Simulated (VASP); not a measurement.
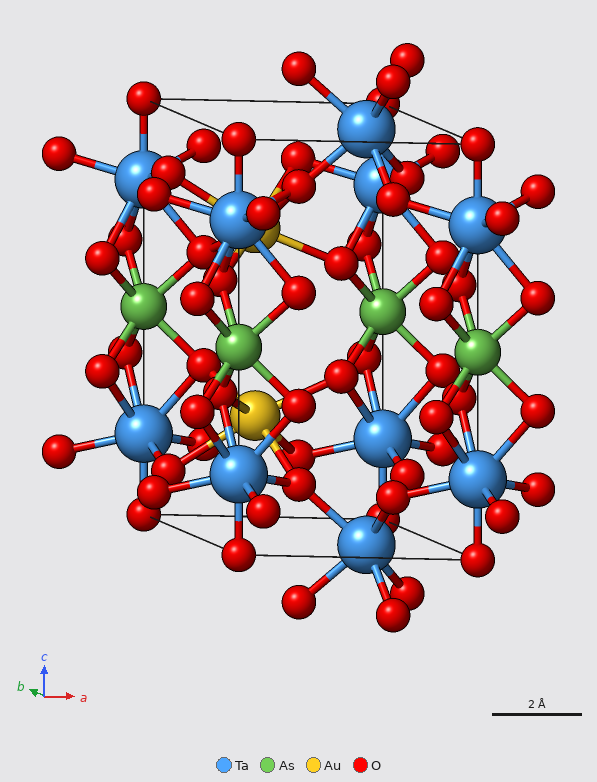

Fig. 1: The input geometry (ball-and-stick view of the cell of the calculation, seen slightly off an axis; bonded neighbours outside the cell are drawn too).

## Run report: Ta3Au2AsO13, geometry relaxation (part 1 of 6)

Ta3Au2AsO13 (19 atoms in the cell), computed with Kohn-Sham DFT of a periodic cell, BLYP, VASP PAW PBE potentials, recommended (VASP 6.6.1).

The structure was built on a prototype by a generator; it need not be a known phase. The run did not end well. It belongs to a series of runs on one base structure; here: xc = BLYP.

OSZICAR
```
N       E                     dE             d eps       ncg     rms          rms(c)
DAV:   1     0.130466857595E+04    0.13047E+04   -0.82433E+04  6560   0.185E+03
DAV:   2    -0.479177748115E+02   -0.13526E+04   -0.13055E+04  7380   0.458E+02
DAV:   3    -0.168108543463E+03   -0.12019E+03   -0.11840E+03  8084   0.134E+02
DAV:   4    -0.170940529635E+03   -0.28320E+01   -0.28120E+01  7704   0.209E+01
DAV:   5    -0.171018592997E+03   -0.78063E-01   -0.77927E-01  7816   0.315E+00    0.639E+01
DAV:   6    -0.136498216315E+03    0.34520E+02   -0.29042E+02  7750   0.680E+01    0.474E+01
DAV:   7    -0.129659599882E+03    0.68386E+01   -0.32337E+01  7462   0.320E+01    0.177E+01
DAV:   8    -0.129605165034E+03    0.54435E-01   -0.69111E+00  7808   0.112E+01    0.824E+00
DAV:   9    -0.129420908138E+03    0.18426E+00   -0.97021E-01  8728   0.561E+00    0.158E+00
DAV:  10    -0.129414062557E+03    0.68456E-02   -0.16535E-01  7512   0.200E+00    0.129E+00
DAV:  11    -0.129415199199E+03   -0.11366E-02   -0.48427E-02  8056   0.105E+00    0.503E-01
DAV:  12    -0.129412779665E+03    0.24195E-02   -0.13649E-02  9072   0.635E-01    0.185E-01
DAV:  13    -0.129412894540E+03   -0.11487E-03   -0.30435E-03  7344   0.213E-01    0.728E-02
DAV:  14    -0.129412878686E+03    0.15854E-04   -0.34365E-04  8520   0.879E-02    0.331E-02
DAV:  15    -0.129412878996E+03   -0.30984E-06   -0.50455E-05  7584   0.350E-02    0.145E-02
DAV:  16    -0.129412878967E+03    0.28364E-07   -0.86263E-06  7280   0.120E-02
   1 F= -.12941288E+03 E0= -.12934330E+03  d E =-.129413E+03
       N       E                     dE             d eps       ncg     rms          rms(c)
DAV:   1    -0.134047820271E+03   -0.46349E+01   -0.14278E+02  6606   0.601E+01    0.198E+01
DAV:   2    -0.129993046496E+03    0.40548E+01   -0.14481E+01  7358   0.191E+01    0.116E+01
DAV:   3    -0.129469994236E+03    0.52305E+00   -0.16073E+00  8336   0.724E+00    0.482E+00
DAV:   4    -0.129382496201E+03    0.87498E-01   -0.15125E+00  8232   0.682E+00    0.491E+00
DAV:   5    -0.129279377555E+03    0.10312E+00   -0.28391E-01  8424   0.282E+00    0.219E+00
DAV:   6    -0.129274732217E+03    0.46453E-02   -0.61070E-02  7910   0.105E+00    0.903E-01
DAV:   7    -0.129274836293E+03   -0.10408E-03   -0.65543E-03  7358   0.322E-01    0.240E-01
DAV:   8    -0.129274841102E+03   -0.48088E-05   -0.12977E-03  8224   0.167E-01    0.733E-02
DAV:   9    -0.129274824855E+03    0.16247E-04   -0.23667E-04  8198   0.794E-02    0.474E-02
DAV:  10    -0.129274823671E+03    0.11832E-05   -0.32168E-05  7276   0.275E-02    0.140E-02
DAV:  11    -0.129274824362E+03   -0.69065E-06   -0.98938E-06  7680   0.136E-02
   2 F= -.12927482E+03 E0= -.12920378E+03  d E =0.138055E+00
       N       E                     dE             d eps       ncg     rms          rms(c)
DAV:   1    -0.131206903326E+03   -0.19321E+01   -0.47847E+01  6610   0.346E+01    0.109E+01
DAV:   2    -0.129821463533E+03    0.13854E+01   -0.52170E+00  7344   0.107E+01    0.585E+00
DAV:   3    -0.129645514121E+03    0.17595E+00   -0.61781E-01  8272   0.470E+00    0.221E+00
DAV:   4    -0.129596363722E+03    0.49150E-01   -0.33755E-01  7752   0.354E+00    0.195E+00
DAV:   5    -0.129585470146E+03    0.10894E-01   -0.51900E-02  7472   0.112E+00    0.872E-01
DAV:   6    -0.129584300470E+03    0.11697E-02   -0.17243E-02  8296   0.558E-01    0.457E-01
DAV:   7    -0.129584199656E+03    0.10081E-03   -0.24857E-03  7910   0.263E-01    0.111E-01
DAV:   8    -0.129584191734E+03    0.79226E-05   -0.39241E-04  7856   0.897E-02    0.555E-02
DAV:   9    -0.129584193224E+03   -0.14907E-05   -0.75401E-05  8992   0.412E-02    0.237E-02
DAV:  10    -0.129584193207E+03    0.16824E-07   -0.20590E-05  7580   0.188E-02    0.628E-03
DAV:  11    -0.129584192918E+03    0.28994E-06   -0.26599E-06  5172   0.679E-03
   3 F= -.12958419E+03 E0= -.12951408E+03  d E =-.171314E+00
       N       E                     dE             d eps       ncg     rms          rms(c)
DAV:   1    -0.129584557478E+03   -0.36427E-03   -0.10074E-02  6664   0.505E-01    0.162E-01
DAV:   2    -0.129584262446E+03    0.29503E-03   -0.10574E-03  7344   0.157E-01    0.902E-02
DAV:   3    -0.129584225601E+03    0.36845E-04   -0.12007E-04  8310   0.646E-02    0.351E-02
DAV:   4    -0.129584216479E+03    0.91219E-05   -0.78095E-05  7864   0.532E-02    0.323E-02
DAV:   5    -0.129584213848E+03    0.26304E-05   -0.12349E-05  7648   0.186E-02    0.137E-02
DAV:   6    -0.129584214148E+03   -0.29998E-06   -0.37052E-06  5562   0.824E-03
   4 F= -.12958421E+03 E0= -.12951411E+03  d E =-.171335E+00
       N       E                     dE             d eps       ncg     rms          rms(c)
DAV:   1    -0.129605185203E+03   -0.20971E-01   -0.43585E+00  6560   0.908E+00    0.927E-01
DAV:   2    -0.129602798096E+03    0.23871E-02   -0.16068E-01  6838   0.166E+00    0.503E-01
DAV:   3    -0.129600069965E+03    0.27281E-02   -0.96292E-03  7966   0.467E-01    0.269E-01
DAV:   4    -0.129599530187E+03    0.53978E-03   -0.27235E-03  8280   0.312E-01    0.237E-01
DAV:   5    -0.129599407129E+03    0.12306E-03   -0.92775E-04  7984   0.149E-01    0.921E-02
DAV:   6    -0.129599379869E+03    0.27259E-04   -0.35995E-04  8278   0.981E-02    0.562E-02
DAV:   7    -0.129599378732E+03    0.11377E-05   -0.92246E-05  7358   0.433E-02    0.173E-02
DAV:   8    -0.129599374957E+03    0.37744E-05   -0.12788E-05  7712   0.173E-02    0.936E-03
DAV:   9    -0.129599374722E+03    0.23540E-06   -0.51669E-06  6960   0.873E-03
   5 F= -.12959937E+03 E0= -.12952914E+03  d E =-.151606E-01
       N       E                     dE             d eps       ncg     rms          rms(c)
DAV:   1    -0.129605878015E+03   -0.65031E-02   -0.21894E+00  6560   0.643E+00    0.660E-01
DAV:   2    -0.129604685914E+03    0.11921E-02   -0.80919E-02  6838   0.118E+00    0.357E-01
DAV:   3    -0.129603311775E+03    0.13741E-02   -0.48817E-03  7990   0.334E-01    0.193E-01
DAV:   4    -0.129603041685E+03    0.27009E-03   -0.13674E-03  8280   0.221E-01    0.168E-01
DAV:   5    -0.129602980464E+03    0.61221E-04   -0.47522E-04  8016   0.107E-01    0.658E-02
DAV:   6    -0.129602965763E+03    0.14701E-04   -0.17811E-04  8166   0.696E-02    0.395E-02
DAV:   7    -0.129602964971E+03    0.79210E-06   -0.48069E-05  7366   0.310E-02    0.124E-02
DAV:   8    -0.129602963009E+03    0.19615E-05   -0.60836E-06  6924   0.124E-02    0.666E-03
DAV:   9    -0.129602962867E+03    0.14189E-06   -0.31411E-06  5896   0.683E-03
   6 F= -.12960296E+03 E0= -.12953269E+03  d E =-.187487E-01
       N       E                     dE             d eps       ncg     rms          rms(c)
DAV:   1    -0.129612772281E+03   -0.98093E-02   -0.20133E+00  6568   0.593E+00    0.468E-01
DAV:   2    -0.129612873484E+03   -0.10120E-03   -0.50256E-02  7316   0.919E-01    0.275E-01
DAV:   3    -0.129612186032E+03    0.68745E-03   -0.21888E-03  8414   0.228E-01    0.124E-01
DAV:   4    -0.129611959541E+03    0.22649E-03   -0.11628E-03  7856   0.191E-01    0.128E-01
DAV:   5    -0.129611921410E+03    0.38131E-04   -0.28587E-04  7696   0.775E-02    0.523E-02
DAV:   6    -0.129611920537E+03    0.87325E-06   -0.10916E-04  7846   0.467E-02    0.360E-02
DAV:   7    -0.129611916241E+03    0.42961E-05   -0.20822E-05  7336   0.236E-02    0.946E-03
DAV:   8    -0.129611915549E+03    0.69134E-06   -0.59159E-06  6812   0.101E-02
   7 F= -.12961192E+03 E0= -.12954127E+03  d E =-.895268E-02
       N       E                     dE             d eps       ncg     rms          rms(c)
DAV:   1    -0.129623546754E+03   -0.11631E-01   -0.66137E+00  6568   0.108E+01    0.842E-01
DAV:   2    -0.129623951231E+03   -0.40448E-03   -0.16334E-01  7316   0.166E+00    0.498E-01
DAV:   3    -0.129621708207E+03    0.22430E-02   -0.72149E-03  8398   0.412E-01    0.224E-01
DAV:   4    -0.129620955628E+03    0.75258E-03   -0.39037E-03  7856   0.346E-01    0.230E-01
DAV:   5    -0.129620824070E+03    0.13156E-03   -0.92224E-04  7696   0.138E-01    0.963E-02
DAV:   6    -0.129620828472E+03   -0.44014E-05   -0.39012E-04  7638   0.838E-02    0.579E-02
DAV:   7    -0.129620815322E+03    0.13150E-04   -0.63698E-05  7776   0.410E-02    0.172E-02
DAV:   8    -0.129620813013E+03    0.23090E-05   -0.20174E-05  7224   0.185E-02    0.912E-03
DAV:   9    -0.129620812713E+03    0.30043E-06   -0.25768E-06  5752   0.719E-03
   8 F= -.12962081E+03 E0= -.12954973E+03  d E =-.178498E-01
       N       E                     dE             d eps       ncg     rms          rms(c)
DAV:   1    -0.129622416047E+03   -0.16030E-02   -0.13703E+00  6560   0.489E+00    0.386E-01
DAV:   2    -0.129622499255E+03   -0.83208E-04   -0.34191E-02  7296   0.756E-01    0.221E-01
DAV:   3    -0.129622039292E+03    0.45996E-03   -0.14458E-03  8472   0.184E-01    0.101E-01
DAV:   4    -0.129621893555E+03    0.14574E-03   -0.78502E-04  7984   0.155E-01    0.102E-01
DAV:   5    -0.129621862905E+03    0.30650E-04   -0.18897E-04  7720   0.623E-02    0.437E-02
DAV:   6    -0.129621863162E+03   -0.25648E-06   -0.76136E-05  7702   0.356E-02    0.218E-02
DAV:   7    -0.129621860162E+03    0.30003E-05   -0.10653E-05  7400   0.165E-02    0.613E-03
DAV:   8    -0.129621860006E+03    0.15535E-06   -0.33136E-06  5388   0.786E-03
   9 F= -.12962186E+03 E0= -.12955068E+03  d E =-.188971E-01
       N       E                     dE             d eps       ncg     rms          rms(c)
DAV:   1    -0.129624828513E+03   -0.29684E-02   -0.13868E+00  6560   0.495E+00    0.308E-01
DAV:   2    -0.129626660963E+03   -0.18324E-02   -0.36203E-02  6682   0.780E-01    0.179E-01
DAV:   3    -0.129626443246E+03    0.21772E-03   -0.12119E-03  8576   0.164E-01    0.884E-02
DAV:   4    -0.129626351584E+03    0.91663E-04   -0.45065E-04  7726   0.117E-01    0.751E-02
DAV:   5    -0.129626338410E+03    0.13173E-04   -0.12920E-04  7448   0.506E-02    0.312E-02
DAV:   6    -0.129626338940E+03   -0.52976E-06   -0.35062E-05  7896   0.245E-02    0.157E-02
DAV:   7    -0.129626337391E+03    0.15491E-05   -0.63239E-06  6586   0.126E-02    0.384E-03
DAV:   8    -0.129626337340E+03    0.50986E-07   -0.13788E-06  3714   0.509E-03
  10 F= -.12962634E+03 E0= -.12955527E+03  d E =-.447733E-02
       N       E                     dE             d eps       ncg     rms          rms(c)
DAV:   1    -0.129626107748E+03    0.22964E-03   -0.53006E+00  6560   0.968E+00    0.600E-01
DAV:   2    -0.129633132982E+03   -0.70252E-02   -0.13753E-01  6688   0.153E+00    0.355E-01
DAV:   3    -0.129632281324E+03    0.85166E-03   -0.47829E-03  8696   0.327E-01    0.174E-01
DAV:   4    -0.129631912413E+03    0.36891E-03   -0.17691E-03  7702   0.231E-01    0.147E-01
DAV:   5    -0.129631865544E+03    0.46868E-04   -0.49575E-04  7442   0.985E-02    0.628E-02
DAV:   6    -0.129631869582E+03   -0.40376E-05   -0.13774E-04  7888   0.487E-02    0.314E-02
DAV:   7    -0.129631864667E+03    0.49149E-05   -0.25863E-05  7736   0.250E-02    0.753E-03
DAV:   8    -0.129631864461E+03    0.20653E-06   -0.54336E-06  6684   0.980E-03
  11 F= -.12963186E+03 E0= -.12956107E+03  d E =-.100045E-01
       N       E                     dE             d eps       ncg     rms          rms(c)
DAV:   1    -0.129607287563E+03    0.24577E-01   -0.21216E+01  6560   0.194E+01    0.119E+00
DAV:   2    -0.129635980233E+03   -0.28693E-01   -0.54645E-01  6688   0.306E+00    0.736E-01
DAV:   3    -0.129632334994E+03    0.36452E-02   -0.20223E-02  8602   0.682E-01    0.354E-01
DAV:   4    -0.129630735893E+03    0.15991E-02   -0.76028E-03  7656   0.469E-01    0.297E-01
DAV:   5    -0.129630575077E+03    0.16082E-03   -0.19473E-03  7488   0.192E-01    0.133E-01
DAV:   6    -0.129630592395E+03   -0.17318E-04   -0.57344E-04  8128   0.100E-01    0.685E-02
DAV:   7    -0.129630574034E+03    0.18361E-04   -0.12158E-04  8104   0.536E-02    0.157E-02
DAV:   8    -0.129630572878E+03    0.11561E-05   -0.22530E-05  7168   0.197E-02    0.986E-03
DAV:   9    -0.129630572791E+03    0.86873E-07   -0.18878E-06  4496   0.708E-03
  12 F= -.12963057E+03 E0= -.12956062E+03  d E =-.871279E-02
       N       E                     dE             d eps       ncg     rms          rms(c)
DAV:   1    -0.129625488911E+03    0.50840E-02   -0.72188E+00  6560   0.113E+01    0.717E-01
DAV:   2    -0.129634922700E+03   -0.94338E-02   -0.19394E-01  6674   0.179E+00    0.377E-01
DAV:   3    -0.129633788804E+03    0.11339E-02   -0.62996E-03  8570   0.364E-01    0.201E-01
DAV:   4    -0.129633347535E+03    0.44127E-03   -0.22414E-03  8024   0.256E-01    0.160E-01
DAV:   5    -0.129633277775E+03    0.69760E-04   -0.71464E-04  7428   0.119E-01    0.650E-02
DAV:   6    -0.129633293190E+03   -0.15415E-04   -0.18186E-04  7974   0.541E-02    0.374E-02
DAV:   7    -0.129633290174E+03    0.30154E-05   -0.33405E-05  7936   0.292E-02    0.955E-03
DAV:   8    -0.129633290237E+03   -0.62759E-07   -0.67931E-06  6848   0.113E-02
  13 F= -.12963329E+03 E0= -.12956280E+03  d E =-.114302E-01
       N       E                     dE             d eps       ncg     rms          rms(c)
DAV:   1    -0.129640676751E+03   -0.73866E-02   -0.37565E+00  6560   0.818E+00    0.905E-01
DAV:   2    -0.129639047063E+03    0.16297E-02   -0.10095E-01  7076   0.132E+00    0.413E-01
DAV:   3    -0.129637859607E+03    0.11875E-02   -0.47834E-03  8444   0.345E-01    0.167E-01
DAV:   4    -0.129637519462E+03    0.34015E-03   -0.23260E-03  7816   0.283E-01    0.145E-01
DAV:   5    -0.129637418964E+03    0.10050E-03   -0.45287E-04  7540   0.105E-01    0.588E-02
DAV:   6    -0.129637418023E+03    0.94123E-06   -0.95422E-05  7846   0.367E-02    0.323E-02
DAV:   7    -0.129637417062E+03    0.96097E-06   -0.96154E-06  7168   0.134E-02
  14 F= -.12963742E+03 E0= -.12956736E+03  d E =-.412683E-02
       N       E                     dE             d eps       ncg     rms          rms(c)
DAV:   1    -0.129638677128E+03   -0.12591E-02   -0.88143E-01  6560   0.396E+00    0.438E-01
DAV:   2    -0.129638287045E+03    0.39008E-03   -0.23923E-02  7092   0.638E-01    0.197E-01
DAV:   3    -0.129638011014E+03    0.27603E-03   -0.10955E-03  8492   0.164E-01    0.793E-02
DAV:   4    -0.129637935478E+03    0.75536E-04   -0.53068E-04  7872   0.134E-01    0.693E-02
DAV:   5    -0.129637911089E+03    0.24389E-04   -0.10531E-04  7612   0.510E-02    0.280E-02
DAV:   6    -0.129637910359E+03    0.73021E-06   -0.21751E-05  7786   0.175E-02    0.152E-02
DAV:   7    -0.129637909398E+03    0.96159E-06   -0.18768E-06  4548   0.620E-03
  15 F= -.12963791E+03 E0= -.12956809E+03  d E =-.461916E-02
       N       E                     dE             d eps       ncg     rms          rms(c)
DAV:   1    -0.129635349877E+03    0.25605E-02   -0.44818E+00  6696   0.855E+00    0.521E-01
DAV:   2    -0.129642412601E+03   -0.70627E-02   -0.95252E-02  7372   0.131E+00    0.505E-01
DAV:   3    -0.129641822629E+03    0.58997E-03   -0.40181E-03  7150   0.341E-01    0.230E-01
DAV:   4    -0.129641474131E+03    0.34850E-03   -0.10023E-03  7864   0.139E-01    0.129E-01
DAV:   5    -0.129641452850E+03    0.21281E-04   -0.35341E-04  7778   0.818E-02    0.439E-02
DAV:   6    -0.129641450573E+03    0.22768E-05   -0.47405E-05  7366   0.316E-02    0.248E-02
DAV:   7    -0.129641449346E+03    0.12267E-05   -0.91605E-06  7362   0.138E-02    0.129E-02
DAV:   8    -0.129641449319E+03    0.27110E-07   -0.32963E-06  4770   0.859E-03
  16 F= -.12964145E+03 E0= -.12957244E+03  d E =-.353992E-02
```

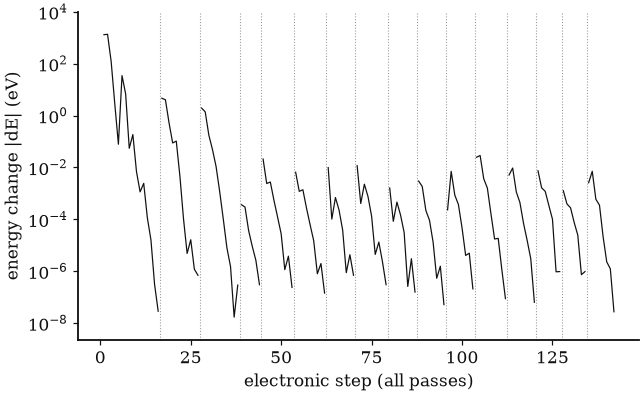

Fig. 2: Convergence of the self-consistent field: energy change |dE| against the electronic step. Each stretch between dotted lines is the SCF of one geometry step of a relaxation. The 16 ionic steps take 6 to 16 electronic steps each. The density is held fixed in the first few steps, and dE rises again when its update begins.

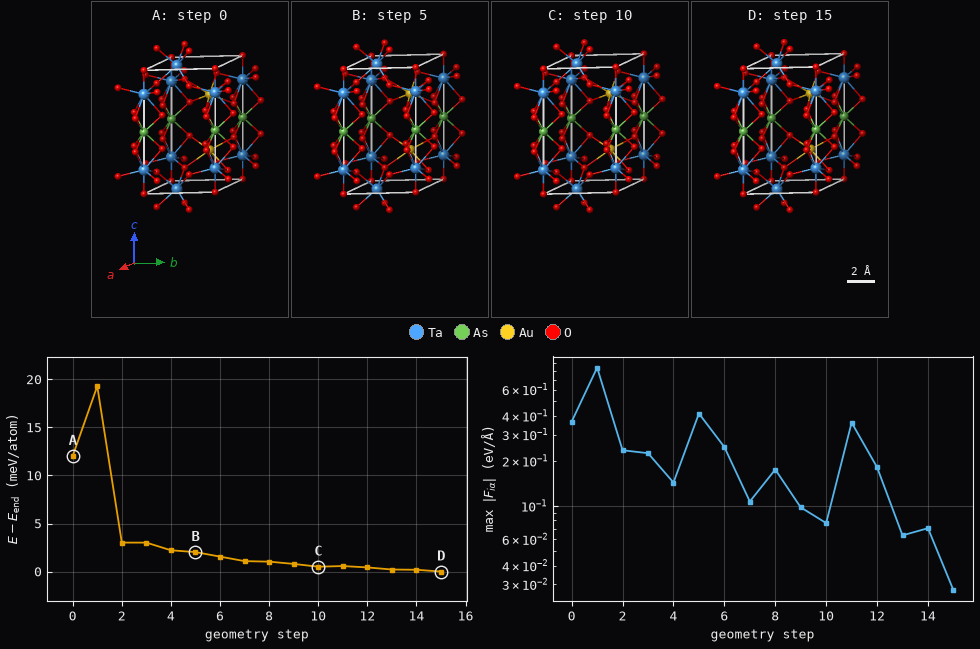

Fig. 3: Frames of the relaxation (ball-and-stick view of the cell of the calculation, with bonded neighbours outside it, seen slightly off an axis) above the curves, on which the letters mark them (steps are counted from 0).

Run time: the BLYP cell relaxation behind this (19 atoms in its input) was stopped at its time limit after 56 min of wall time on 4 MPI ranks of AMD EPYC 9R45 (Zen 5). Command: `mpirun -np 4 vasp_std > vasp.out`. The host was shared with other jobs, which can slow a run.
